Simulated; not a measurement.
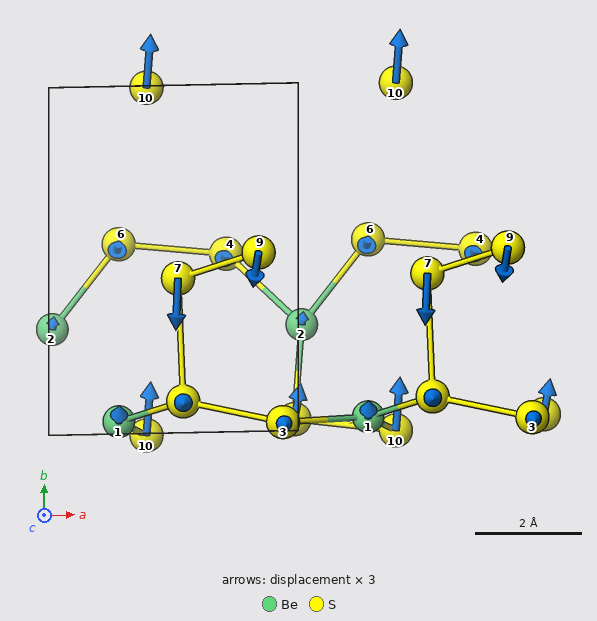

This is a relaxation of solid BeS$_{4}$ (a generated structure, set up in P1) (coarse preliminary run). The starting structure is drawn; blue arrows show the displacements (the part carried along by the change of the cell is left out), 3 times their true length.

A ball-and-stick model of the cell of the calculation, repeated 2 × 1 × 1 with one cell outlined, seen along the c axis.

Method: DFT PBE, scalar-relativistic, plane waves, PAW.

Input
```yaml
crystal:
  lattice:
    - [4.8643241866, 0.0, 0.0]
    - [0.4129210642, 6.6965233585, 0.0]
    - [1.8790490382, 1.3790892206, 7.7666762147]
  atoms:
    - { symbol: Be, position: [0.2806848296, 0.0356792212, 0.5755841933] }
    - { symbol: Be, position: [0.0142380521, 0.3044595869, 0.1525547045] }
    - { symbol: S, position: [0.9391016271, 0.025095768, 0.779519162] }
    - { symbol: S, position: [0.710923967, 0.5124337256, 0.0557107802] }
    - { symbol: S, position: [0.5390853568, 0.0903291987, 0.746515464] }
    - { symbol: S, position: [0.2800721054, 0.5457601079, 0.1100853482] }
    - { symbol: S, position: [0.5181098862, 0.4444144976, 0.6905340105] }
    - { symbol: S, position: [0.9850687432, 0.0327297456, 0.2826928905] }
    - { symbol: S, position: [0.8410493674, 0.5143068313, 0.766091749] }
    - { symbol: S, position: [0.3916660652, 0.994791317, 0.3407116978] }
basis:
  ecutwfc: 420
kpoints:
  mp_grid: { grid: [4, 4, 2] }
hamiltonian:
  xc: pbe
scf:
  occupations: { method: gaussian, width: 0.1 }
  lower_state_search: "off"
output:
  forces: true
  stress: true
  eigenvalues: true
relax:
  adjacent_minimum: "off"
  f_tol: 0.04
  max_steps: 70
  cell: { stress_tol: 0.4 }
```

Run as
```bash
dft run input.yaml --threads 1 --pin off --max-ram 2560MiB --backend cpu --events-out ev --progress --plain --runs-dir out
```

> Which element moves most?

Sulfur: up to 0.36 Å, against 0.16 Å for beryllium.

> What happened in the run?

The atom that moves furthest relative to the cell is S10 (0.36 Å roughly along +b). By element the largest moves are S 0.36 Å, Be 0.16 Å. The volume changes by +9.7 %, with a 4.864 → 4.879 Å (+0.3 %), b 6.709 → 7.538 Å (+12.4 %), c 8.109 → 7.983 Å (−1.6 %), α 79.4° → 76.0°, β 76.6° → 77.0°, γ 86.5° → 85.8°. Among the contacts that change: S5–S7 2.336 → 2.288 Å, Be2–S4 2.150 → 2.193 Å, Be1–S5 2.165 → 2.188 Å, Be2–S6 2.063 → 2.051 Å. Among the angles between lasting bonds that change: S5–S7–S9 102.2° → 106.3°, Be1–S5–S7 98.0° → 94.4°, S6–Be2–S8 136.8° → 140.3°. The space group stays P1 (No. 1). Over 10 accepted moves (12 points after the start) the energy falls by 9.0 meV per atom. Largest force component: 0.19 eV/Å at the start, 0.018 eV/Å at the end. Pressure: 0.31 GPa at the start and 0.04 GPa at the end. The line search rejected the trial step at point 3 of the run. At 1 point the geometry stayed and the basis and grid were re-selected for the new cell (energy shift of 0.5 meV per atom at most each time).

Limits of the set-up: layers or molecules are held without a dispersion correction, so their spacing is unreliable.

Time and hardware: the PBE cell relaxation behind this (10 atoms in its input) needed 2.7 min on one thread of Intel Xeon Platinum 8488C (Sapphire Rapids), with a peak memory of 0.55 GiB. The host was shared with other jobs. The program was a development build.
